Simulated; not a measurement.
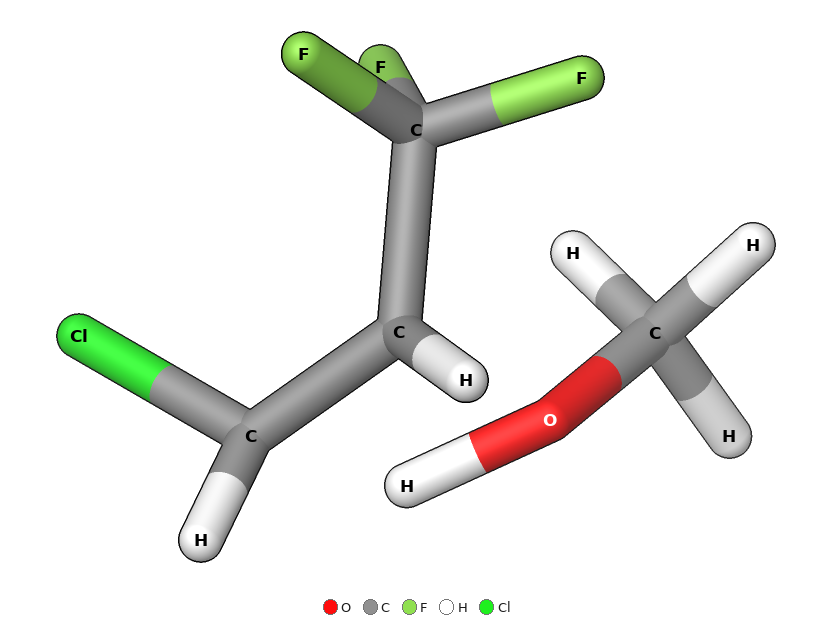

The structure as it stands in the input.

Input file:

```yaml
crystal:
  periodic: [false, false, false]
  atoms:
    - {symbol: O, position_ang: [0.497300, -0.905933, -0.607072]}
    - {symbol: C, position_ang: [0.336470, -0.460932, -1.940811]}
    - {symbol: C, position_ang: [0.323820, -0.041629, 0.926396]}
    - {symbol: C, position_ang: [0.104673, 1.406086, 0.554641]}
    - {symbol: F, position_ang: [-0.953522, 1.602031, -0.221769]}
    - {symbol: F, position_ang: [-0.048440, 2.121464, 1.666090]}
    - {symbol: F, position_ang: [1.172575, 1.889306, -0.093237]}
    - {symbol: H, position_ang: [1.340866, -0.192058, 1.300711]}
    - {symbol: C, position_ang: [-0.664721, -0.928540, 1.436323]}
    - {symbol: Cl, position_ang: [-2.355775, -0.439611, 1.499054]}
    - {symbol: H, position_ang: [-0.384702, -1.556909, 2.285074]}
    - {symbol: H, position_ang: [-0.301215, -1.442487, 0.084044]}
    - {symbol: H, position_ang: [1.092552, 0.307571, -2.157045]}
    - {symbol: H, position_ang: [0.507393, -1.315984, -2.613179]}
    - {symbol: H, position_ang: [-0.667075, -0.042476, -2.119219]}
basis:
  gaussian: {orbitals: def2-TZVP}
hamiltonian: {xc: pbe0, dispersion: d4}
saddle:
  f_tol: 0.01
  max_steps: 50
  order_check: false
  mode_guess:
    - [-0.1008, -0.2134, -0.0997]
    - [-0.0488, -0.1047, -0.0462]
    - [-0.1169, 0.0719, 0.4273]
    - [-0.0141, -0.0191, 0.0282]
    - [0.0002, -0.0122, 0.0012]
    - [-0.0051, 0.0502, -0.0055]
    - [-0.0067, -0.0401, 0.0104]
    - [0.0022, -0.0251, 0.0142]
    - [0.0141, 0.2803, 0.3167]
    - [-0.0161, -0.0262, -0.0179]
    - [-0.0043, -0.0656, 0.0174]
    - [0.3357, 0.1763, -0.6058]
    - [-0.0230, -0.0514, 0.0579]
    - [-0.0087, -0.0146, -0.0893]
    - [-0.0078, -0.0064, -0.0089]
```

What the program printed (its end):

```
mean field -26950.40561915 eV, -990.4091388628 hartree, gradient 9.8e-6 eV, S^2 0.000000; 1 other end points of the search recorded, 0 dependent functions left out
the calculation of the forces begins
reference -26950.40564956 eV, -990.4091399804 hartree; 41, 41 occupied and 280, 280 virtual orbitals, 1871 factors
saddle step  22: F+E_penalty+E_count = -26950.73060223 eV  max|allowed force component| = 1.391e-3 eV/Å  curvature = -24.3264 eV/Å² (error put at 0.0205; -24.3468 at half of saddle.amplitude)  mode residual = 8.74e-2 eV/Å²  Δτ_max = 0.0029 Å  (0 rotations, 7 force calls, 181 SCF iters)  cluster: 3 rotations left out, max|force component along them| = 3.825e-8 eV/Å
Total energy: -26950.73063264 eV, -990.4210828882 hartree
Atom 0 at     0.462443    -0.896066    -0.614746 Å, force    -0.000538     0.000845    -0.001391 eV/Å
Atom 1 at     0.350948    -0.468739    -1.966059 Å, force     0.000157    -0.000059    -0.000414 eV/Å
Atom 2 at     0.318351    -0.032418     0.933095 Å, force    -0.000039    -0.001305     0.000206 eV/Å
Atom 3 at     0.090085     1.412764     0.567383 Å, force    -0.000336    -0.000119    -0.001095 eV/Å
Atom 4 at    -0.964062     1.614402    -0.214655 Å, force    -0.000685     0.000026    -0.000022 eV/Å
Atom 5 at    -0.075389     2.123123     1.685657 Å, force     0.000826    -0.000315    -0.000259 eV/Å
Atom 6 at     1.161519     1.911414    -0.067175 Å, force    -0.000146     0.000502     0.000974 eV/Å
Atom 7 at     1.335293    -0.185591     1.278640 Å, force     0.000105     0.000164    -0.000099 eV/Å
Atom 8 at    -0.655732    -0.927191     1.441718 Å, force     0.000623     0.000844     0.000160 eV/Å
Atom 9 at    -2.337323    -0.451601     1.555053 Å, force    -0.001017    -0.000143     0.000193 eV/Å
Atom 10 at    -0.358179    -1.567468     2.261621 Å, force     0.000278     0.000131    -0.000103 eV/Å
Atom 11 at    -0.340761    -1.426421     0.093308 Å, force     0.000149    -0.000033     0.000540 eV/Å
Atom 12 at     1.146641     0.245648    -2.181709 Å, force     0.000644    -0.000614     0.000737 eV/Å
Atom 13 at     0.485621    -1.343294    -2.606212 Å, force     0.000045    -0.000109     0.000044 eV/Å
Atom 14 at    -0.619255    -0.008664    -2.165917 Å, force    -0.000065     0.000187     0.000529 eV/Å
Dipole moment:     0.422997    -0.224111    -0.276162 e Å
```

Timing: the run behind this (15 atoms in its input) took 2.3 min (wall time) on one NVIDIA H100 GPU, with 2 threads (processor not recorded). The GPU was shared, so the time is rough. The program was a development build.
